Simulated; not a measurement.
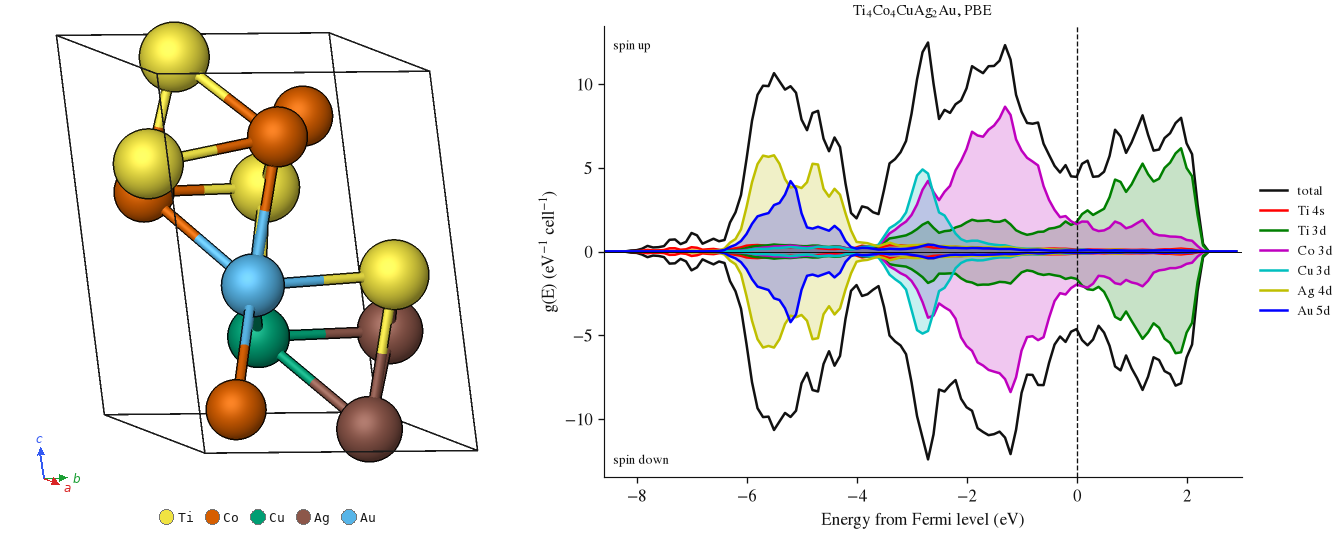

Density of states, beside the structure. Energies are counted from the Fermi level. The partial curves are projected on Löwdin-orthogonalised atomic shells. Spin-down states are drawn negative.

Structure: Ti$_{4}$Co$_{4}$CuAg$_{2}$Au, space group P1 (No. 1), 12 atoms in the cell.

Method: DFT PBE, scalar-relativistic, plane waves, PAW, spin-polarised, 4×4×4 k mesh, Gaussian smearing of 0.1 eV.

### What is the density of states at the Fermi level?

It is a metal. The density of states at the Fermi level is about 10 per eV and cell (mean within 0.25 eV), or 0.84 per atom.

### Is the cell magnetic? Give the net moment.

The two spin channels differ: the cell has a net moment of 0.3 μB, with spin up in the majority.

### Which states dominate at the Fermi level?

By projected weight, the states within 0.3 eV of the Fermi level are Co 3d (45 %) and Ti 3d (40 %).

The structure was built from a prototype or by substitution, so it need not be a known phase. Some starting moments didn't survive the run. Spin-orbit coupling is left out, which matters for Au. The k mesh is coarse, so the curve is spiky and fine features aren't converged.

The PBE single point behind this (12 atoms in its input) took 8.9 min of wall time on 4 threads of Arm Neoverse N1, with a peak memory of 1.4 GiB. Launch command: `dft run input.yaml --threads 4 --pin off --max-ram 9216MiB --backend cpu --events-out ev --progress --plain --runs-dir out`. The host was shared, so the time is rough. The program was a development build.
